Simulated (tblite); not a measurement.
Geometry relaxation, with input and output: C5H9F2GaS (part 1 of 2)

System: C5H9F2GaS, SMILES CC#[C][GaH2-][S+](CF)CF.
Method: GFN2-xTB geometry optimisation, gas phase (tblite 0.8.0).

It belongs to a series of runs on one base structure; here: H on Ga replaced by propynyl.

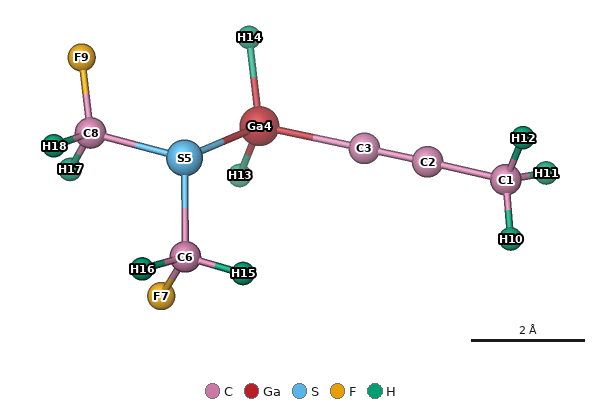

**Figure 1.** The input geometry (ball-and-stick view, seen at a tilt; atoms are numbered from 1 in the order of the input). Sticks mark near contacts. Bond lengths as drawn: C–C 1.19 to 1.48 Å, C–F 1.37 to 1.38 Å, C–Ga 1.98 Å, C–H 1.10 to 1.13 Å, C–S 1.77 to 1.78 Å, Ga–H 1.61 to 1.63 Å and Ga–S 2.24 Å.

Input file:
```
{"job": {"kind": "relax", "xc": "GFN2-xTB", "basis": "xTB"}, "charge": 0, "multiplicity": 1}
C      4.070400     0.080600     0.701300
C      2.823600     0.041200    -0.096600
C      1.813500    -0.000300    -0.725000
Ga     0.133100    -0.066700    -1.763100
S     -1.526200     0.595800    -0.413300
C     -1.783100    -0.557700     0.915300
F     -2.102600    -1.813100     0.439900
C     -3.029900     0.645400    -1.353300
F     -2.970200     1.497100    -2.427400
H      3.952700    -0.463500     1.680300
H      4.926400    -0.357100     0.158700
H      4.331500     1.157400     0.871500
H     -0.097800    -1.596100    -2.265700
H      0.199200     0.958800    -2.998000
H     -0.879900    -0.551500     1.569800
H     -2.696500    -0.211500     1.485900
H     -3.326900    -0.391100    -1.636100
H     -3.846100     1.038400    -0.685300
```

The first line tells a small driver script what to run in tblite; the rest is the geometry in Å.

Launched with:
```bash
OMP_NUM_THREADS=1 python <driver script> task.json out
```

Output:
```
step      E/eV     max force
  0    -791.10665    3.474
  1    -791.29373    5.845
  2    -791.65082    1.436
  3    -791.75501    0.965
  4    -791.83247    0.744
  5    -791.86128    0.362
  6    -791.87356    0.319
  7    -791.88425    0.293
  8    -791.89389    0.304
  9    -791.90201    0.268
 10    -791.90853    0.242
 11    -791.91466    0.253
 12    -791.92210    0.302
 13    -791.93267    0.308
 14    -791.94671    0.382
 15    -791.96328    0.363
 16    -791.98125    0.366
 17    -791.99782    0.373
 18    -792.01463    0.290
 19    -792.02939    0.236
 20    -792.03816    0.239
 21    -792.04444    0.244
 22    -792.04969    0.198
 23    -792.05664    0.259
 24    -792.06636    0.282
 25    -792.07785    0.289
 26    -792.08835    0.265
 27    -792.09515    0.206
 28    -792.10009    0.175
 29    -792.10672    0.212
 30    -792.11583    0.225
 31    -792.12471    0.251
 32    -792.13250    0.267
 33    -792.14068    0.292
 34    -792.15255    0.324
 35    -792.17133    0.398
 36    -792.19695    0.424
 37    -792.22270    0.434
 38    -792.24259    0.283
 39    -792.24175    0.390
 40    -792.25545    0.199
 41    -792.26012    0.176
 42    -792.26867    0.180
 43    -792.27276    0.190
 44    -792.28128    0.257
 45    -792.28947    0.256
 46    -792.29875    0.174
 47    -792.30523    0.201
 48    -792.31160    0.156
 49    -792.31583    0.128
 50    -792.31831    0.118
 51    -792.32021    0.122
 52    -792.32250    0.132
 53    -792.32523    0.118
 54    -792.32785    0.100
 55    -792.32992    0.099
 56    -792.33181    0.109
 57    -792.33403    0.105
 58    -792.33654    0.097
 59    -792.33906    0.127
 60    -792.34170    0.146
 61    -792.34497    0.138
 62    -792.34959    0.163
 63    -792.35578    0.151
 64    -792.36141    0.158
 65    -792.36426    0.139
 66    -792.36508    0.249
 67    -792.36814    0.110
 68    -792.36987    0.078
 69    -792.37251    0.144
 70    -792.37520    0.163
 71    -792.37918    0.199
 72    -792.38442    0.196
 73    -792.39130    0.228
 74    -792.39801    0.208
 75    -792.40312    0.230
 76    -792.39064    0.724
 77    -792.41040    0.161
 78    -792.41419    0.151
 79    -792.42495    0.439
 80    -792.43160    0.198
 81    -792.43673    0.171
 82    -792.44316    0.456
 83    -792.45156    0.137
 84    -792.45493    0.127
 85    -792.45763    0.278
 86    -792.46144    0.122
 87    -792.46482    0.119
 88    -792.47182    0.132
 89    -792.47681    0.165
 90    -792.48185    0.167
 91    -792.48773    0.142
 92    -792.49348    0.117
 93    -792.49638    0.103
 94    -792.49822    0.082
 95    -792.49937    0.099
 96    -792.50037    0.067
 97    -792.50188    0.075
 98    -792.50329    0.079
 99    -792.50499    0.079
100    -792.50624    0.077
101    -792.50719    0.057
102    -792.50789    0.054
103    -792.50837    0.043
104    -792.50865    0.054
105    -792.50882    0.072
106    -792.50901    0.033
107    -792.50929    0.055
108    -792.50968    0.061
109    -792.51002    0.042
110    -792.51035    0.036
111    -792.51065    0.037
112    -792.51095    0.038
113    -792.51120    0.037
114    -792.51142    0.038
115    -792.51163    0.039
116    -792.51193    0.047
117    -792.51242    0.052
118    -792.51319    0.064
119    -792.51414    0.077
120    -792.51508    0.077
121    -792.51591    0.078
122    -792.51667    0.062
123    -792.51738    0.048
124    -792.51798    0.064
125    -792.51848    0.069
126    -792.51899    0.063
127    -792.51963    0.058
128    -792.52041    0.062
129    -792.52126    0.071
130    -792.52203    0.058
131    -792.52264    0.053
132    -792.52307    0.063
133    -792.52340    0.046
134    -792.52369    0.037
135    -792.52402    0.030
136    -792.52425    0.030
137    -792.52456    0.047
138    -792.52482    0.046
139    -792.52506    0.031
140    -792.52528    0.029
141    -792.52548    0.026
142    -792.52562    0.021
143    -792.52572    0.021
144    -792.52583    0.022
145    -792.52596    0.027
146    -792.52613    0.031
147    -792.52631    0.038
148    -792.52648    0.048
149    -792.52661    0.042
150    -792.52670    0.031
151    -792.52676    0.019
152    -792.52680    0.017
153    -792.52683    0.013
154    -792.52686    0.012
155    -792.52688    0.020
156    -792.52692    0.012
157    -792.52697    0.017
158    -792.52705    0.025
159    -792.52716    0.024
160    -792.52726    0.023
161    -792.52734    0.018
162    -792.52738    0.015
163    -792.52742    0.011
164    -792.52745    0.013
165    -792.52748    0.011
166    -792.52751    0.010
167    -792.52753    0.010
168    -792.52756    0.012
169    -792.52758    0.010
170    -792.52760    0.007
```

Trajectory as extended XYZ (Å, eV, eV/Å), 12 of the 171 frames kept, from step=0 to step=170:
```
18
Properties=species:S:1:pos:R:3:forces:R:3 step=0 energy=-791.10665
C     4.0704    0.0806    0.7013   -0.1230   0.3790   0.0820
C     2.8236    0.0412   -0.0966    2.9100  -0.1060   1.8950
C     1.8135   -0.0003   -0.7250   -2.4790   0.0580  -1.0640
Ga    0.1331   -0.0667   -1.7631    1.9100  -1.0740  -1.8810
S    -1.5262    0.5958   -0.4133    0.8420   1.7930   0.8180
C    -1.7831   -0.5577    0.9153   -1.4300  -0.5740   0.7830
F    -2.1026   -1.8131    0.4399    0.5830   0.6520   0.3040
C    -3.0299    0.6454   -1.3533   -2.3240  -0.1790  -0.1370
F    -2.9702    1.4971   -2.4274    0.4480  -0.9530   0.8090
H     3.9527   -0.4635    1.6803    0.0200   0.6250  -0.9570
H     4.9264   -0.3571    0.1587   -0.5270   0.0240   0.1230
H     4.3315    1.1574    0.8715   -0.2590  -0.8700   0.1170
H    -0.0978   -1.5961   -2.2657   -0.2690   0.5530   0.2840
H     0.1992    0.9588   -2.9980   -0.3520  -0.1930   0.5030
H    -0.8799   -0.5515    1.5698   -0.4790  -0.2690  -0.6130
H    -2.6965   -0.2115    1.4859    0.7790  -0.3250  -0.2620
H    -3.3269   -0.3911   -1.6361    0.2650   0.5560  -0.4360
H    -3.8461    1.0384   -0.6853    0.4870  -0.0990  -0.3690
18
Properties=species:S:1:pos:R:3:forces:R:3 step=15 energy=-791.96328
C     4.0569    0.1041    0.7050    0.0420  -0.0040   0.0380
C     2.8116    0.0484   -0.0487   -0.0610  -0.0820  -0.1160
C     1.7714   -0.0329   -0.6764    0.1740   0.0070   0.0670
Ga    0.2607   -0.1813   -1.9326    0.0240   0.2000   0.2880
S    -1.4850    0.8355   -0.2903   -0.2400  -0.1030   0.0360
C    -1.8007   -0.5123    0.8982    0.0110   0.0350   0.0670
F    -1.9978   -1.6821    0.2325    0.1950   0.1560   0.1140
C    -3.0287    0.6263   -1.2939    0.0110   0.0530   0.0580
F    -2.8729    1.3809   -2.4031    0.0140  -0.2790   0.0160
H     3.9713   -0.4259    1.6538   -0.1590  -0.0190   0.0180
H     4.8717   -0.3605    0.1493   -0.0950  -0.0560  -0.1640
H     4.3582    1.1297    0.9182   -0.1700   0.0870  -0.0500
H    -0.3335   -1.5789   -2.2153   -0.0990  -0.0400   0.0260
H     0.0785    0.9497   -2.9823    0.0180  -0.0610   0.0240
H    -0.9195   -0.5838    1.5464   -0.0030  -0.1340  -0.1800
H    -2.6942   -0.2964    1.4975    0.0120  -0.0180  -0.1730
H    -3.1679   -0.4348   -1.5683    0.1540   0.3270  -0.0340
H    -3.8886    1.0206   -0.7313    0.1750  -0.0680  -0.0340
18
Properties=species:S:1:pos:R:3:forces:R:3 step=31 energy=-792.12471
C     3.9594    0.0831    0.6582   -0.0110  -0.0150   0.0290
C     2.7141   -0.0297   -0.0723   -0.1720   0.0550  -0.0510
C     1.6231   -0.0780   -0.6028   -0.0660  -0.0850  -0.1360
Ga    0.0755   -0.1228   -1.8150    0.1840   0.1110   0.0670
S    -1.5194    0.9822   -0.1481   -0.0270   0.0230  -0.0040
C    -1.6901   -0.5007    0.8802   -0.0040  -0.0620   0.1400
F    -1.6562   -1.6300    0.1289    0.0460   0.0140   0.0200
C    -2.9045    0.6311   -1.2934   -0.0560  -0.0070  -0.0870
F    -2.6221    1.2285   -2.4731    0.0340  -0.0410   0.0200
H     3.8726   -0.4308    1.6109   -0.0070  -0.0330   0.1830
H     4.7851   -0.3610    0.1108    0.0380  -0.0770  -0.1800
H     4.1883    1.1313    0.8335    0.0140   0.1030   0.0530
H    -0.6296   -1.4777   -2.0529   -0.0140   0.0710  -0.2400
H     0.0756    0.9849   -2.9043    0.0060  -0.1030   0.0590
H    -0.8421   -0.5262    1.5643    0.0860   0.0510   0.0860
H    -2.6465   -0.4734    1.4067   -0.0510  -0.0070   0.0490
H    -2.9552   -0.4470   -1.4831   -0.0490  -0.0070   0.0750
H    -3.8368    1.0426   -0.8895    0.0490   0.0090  -0.0820
18
Properties=species:S:1:pos:R:3:forces:R:3 step=46 energy=-792.29875
C     3.8251    0.0662    0.6438   -0.0250  -0.0710  -0.0480
C     2.5481   -0.0773   -0.0255   -0.0130   0.0380  -0.0410
C     1.4792   -0.2281   -0.5764   -0.1240  -0.0380  -0.0290
Ga    0.0060   -0.0576   -1.8478    0.0240  -0.1620   0.0070
S    -1.6155    1.0353   -0.0415   -0.0490  -0.0780   0.0580
C    -1.5656   -0.4837    0.9662   -0.0230   0.0630  -0.0100
F    -1.2146   -1.5513    0.2008    0.0680   0.0890   0.0140
C    -2.8615    0.5888   -1.3033   -0.0320   0.0290   0.0290
F    -2.3494    0.9405   -2.5145   -0.0860  -0.0770   0.0120
H     3.8064   -0.4557    1.6010    0.0370   0.1380   0.0650
H     4.5966   -0.3862    0.0231    0.1060   0.0060  -0.0230
H     4.0554    1.1258    0.7778   -0.0080  -0.1360   0.1090
H    -0.8545   -1.2645   -2.3401    0.0980   0.0700   0.0430
H     0.2637    1.1077   -2.8168   -0.0160   0.1150  -0.0510
H    -0.7990   -0.3080    1.7232    0.1320  -0.0570  -0.0240
H    -2.5299   -0.6974    1.4366   -0.0680   0.0700  -0.1350
H    -3.0114   -0.4935   -1.3066   -0.0260  -0.0340   0.0310
H    -3.7880    1.1455   -1.1411    0.0060   0.0350  -0.0060
18
Properties=species:S:1:pos:R:3:forces:R:3 step=62 energy=-792.34959
C     3.8270    0.0230    0.6754   -0.0390   0.0120   0.0000
C     2.5570   -0.1072   -0.0190    0.1590  -0.0290  -0.0190
C     1.4985   -0.2435   -0.5947   -0.0130   0.0970  -0.0520
Ga    0.0470   -0.0445   -1.8868    0.0100   0.0980  -0.0300
S    -1.6107    1.0754   -0.0971   -0.0420  -0.0110   0.1030
C    -1.5113   -0.4365    0.9089   -0.0060   0.1170  -0.0350
F    -1.0887   -1.4727    0.1345   -0.0630  -0.0450   0.0440
C    -2.9353    0.5709   -1.2501    0.0170  -0.0180  -0.0350
F    -2.4573    0.6859   -2.5179   -0.0520   0.0110  -0.0350
H     3.7935   -0.4834    1.6432    0.0070   0.0630  -0.0600
H     4.6317   -0.4120    0.0767   -0.1060   0.0100   0.0400
H     4.0416    1.0840    0.8244    0.0200  -0.0860   0.0650
H    -0.7038   -1.2626   -2.4462   -0.0330  -0.1230  -0.0080
H     0.1702    1.2217   -2.7812    0.0100  -0.0260   0.0660
H    -0.7768   -0.2619    1.6977    0.0530   0.0130  -0.0290
H    -2.4995   -0.6684    1.3164    0.0300  -0.0780  -0.0190
H    -3.1806   -0.4790   -1.0834   -0.0330  -0.0750   0.0270
H    -3.8111    1.2174   -1.1421    0.0800   0.0710  -0.0220
```

The GFN2-xTB geometry optimisation behind this (18 atoms in its input) needed 1.5 s of wall time on one thread of Arm Neoverse V1, with a peak memory of 0.17 GiB. The host was shared with other jobs.
